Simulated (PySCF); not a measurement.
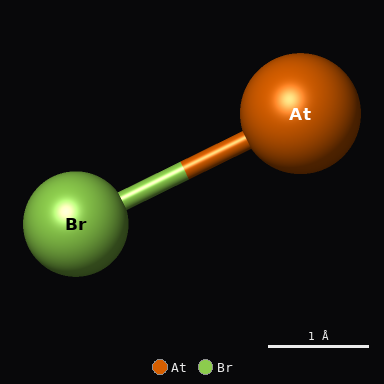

A diatomic species, drawn at its TPSSh/def2-SVP (UKS) bond length. The species has charge +1 and is a spin doublet. Singly occupied orbitals: π↑. Program: PySCF 2.14.0; At def2-SVP with ECP60, Br def2-SVP; scalar-relativistic core potentials.

Give the equilibrium distance, the harmonic wavenumber and the dissociation energy to ground-configuration atoms with HF/def2-SVP (UHF); TPSSh/def2-SVP (UKS).

The species is AtBr⁺.

| level | r_e (Å) | ω_e (cm⁻¹) | D_e (eV) |
| --- | --- | --- | --- |
| HF/def2-SVP (UHF) | 2.536 | 231 | 0.37 |
| TPSSh/def2-SVP (UKS) | 2.525 | 261 | 2.47 |
